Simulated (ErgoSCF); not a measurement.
# UHF/Turbomole-DZP run of [C3H3]− (SMILES C#C[CH2-])

Aim: the energy change on altering one bond length of [C3H3]− at UHF/Turbomole-DZP, from 2 runs. 

The calculation is run with ErgoSCF 3.8.

**1. The system as given**

[C3H3]−: 6 atoms, total charge -1, spin state singlet. As SMILES, `C#C[CH2-]`. Geometry: relaxed at GFN2-xTB.

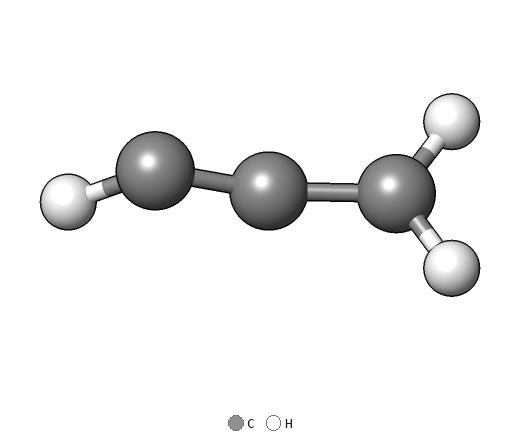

The structure, seen from a chosen angle (carbon grey, hydrogen white).

**2. A single-point energy at UHF/Turbomole-DZP**

Contents of mol.xyz:

```xyz
6

C     -1.120160    -0.982420    -0.458390
C     -0.252910    -0.138410    -0.126320
C      0.818480     0.476380     0.400200
H     -2.013560    -0.849860    -1.070370
H      1.769820     0.549390    -0.130810
H      0.798330     0.944930     1.385710
```

Run with:

```sh
$ ergo -m mol.xyz -e 'set_nthreads(1)' -e 'charge = -1' -e 'scf.output_mulliken_pop = 1' -e 'scf.max_number_of_iterations = 150' -e 'scf.force_unrestricted = 1' -e 'scf.starting_guess_disturbance = 0.05' -e 'tmpdir = "."' -e 'basis = "Turbomole-DZP"' -e 'run "HF"'
```

The log of the run:

```text
INMA ERGO version 3.8
[... 60 lines left out ...]
INDE PURIFICATION CONVERGED after 33 iterations
[... 49 lines left out ...]
INSC nuclearEnergy, energy_2el, energy = 53.360251, 96.743210, -115.207303
[... 46 lines left out ...]
INDE PURIFICATION CONVERGED after 30 iterations
[... 48 lines left out ...]
INDE PURIFICATION CONVERGED after 30 iterations
[... 46 lines left out ...]
INSC nuclearEnergy, energy_2el, energy = 53.360251, 96.698660, -115.210346
[... 46 lines left out ...]
INDE PURIFICATION CONVERGED after 30 iterations
[... 48 lines left out ...]
INDE PURIFICATION CONVERGED after 30 iterations
[... 30 lines left out ...]
INSC SCF: dipole_moment_z [atomic units] =      -0.02349246
[... 14 lines left out ...]
INSC Sum of Mulliken atomic spin densities:      -0.0000000
```

It took 59 s on 1 thread of Intel Xeon at 2.50GHz (Skylake/Cascade Lake), shared host.

**3. The distorted shape at the same level**

Contents of mol.xyz:

```xyz
6
C3H3
C     -1.025067    -0.975122    -0.511468
C     -0.157817    -0.131112    -0.179398
C      0.913573     0.483678     0.347122
H     -1.918467    -0.842562    -1.123448
H      1.769820     0.549390    -0.130810
H      0.893423     0.952228     1.332632
```

Run with:

```sh
$ ergo -m mol.xyz -e 'set_nthreads("env")' -e 'scf.output_mulliken_pop = 1' -e 'charge = -1' -e 'scf.starting_guess_disturbance = 0.05' -e 'basis = "Turbomole-DZP"' -e 'tmpdir = "."' -e 'scf.force_unrestricted = 1' -e 'scf.max_number_of_iterations = 150' -e 'run "HF"'
```

The log of the run:

```text
INMA ERGO version 3.8
[... 60 lines left out ...]
INDE PURIFICATION CONVERGED after 33 iterations
[... 49 lines left out ...]
INSC nuclearEnergy, energy_2el, energy = 53.791509, 97.151199, -115.198511
[... 46 lines left out ...]
INDE PURIFICATION CONVERGED after 30 iterations
[... 48 lines left out ...]
INDE PURIFICATION CONVERGED after 30 iterations
[... 46 lines left out ...]
INSC nuclearEnergy, energy_2el, energy = 53.791509, 97.103230, -115.201523
[... 46 lines left out ...]
INDE PURIFICATION CONVERGED after 30 iterations
[... 48 lines left out ...]
INDE PURIFICATION CONVERGED after 30 iterations
[... 30 lines left out ...]
INSC SCF: dipole_moment_z [atomic units] =       0.05893204
[... 14 lines left out ...]
INSC Sum of Mulliken atomic spin densities:      -0.0000000
```

It took 58 s on 1 thread of Intel Xeon at 2.50GHz (Skylake/Cascade Lake), shared host.

**4. Outcome**

Level: UHF/Turbomole-DZP.

| quantity | value |
| --- | --- |
| first shape: total energy | -115.21035 Eh |
| distorted shape: total energy | -115.20152 Eh |
| energy change with the C3–H5 bond shortened from 1.092 to 0.983 Å | 0.240 eV |

With the C3–H5 bond shortened from 1.092 to 0.983 Å the energy rises by 0.24 eV (5.5 kcal/mol). The first shape isn't relaxed at this level, so the change isn't measured from a minimum. Mulliken charges (distorted shape) run from -0.40 on C1 to -0.03 on H4.
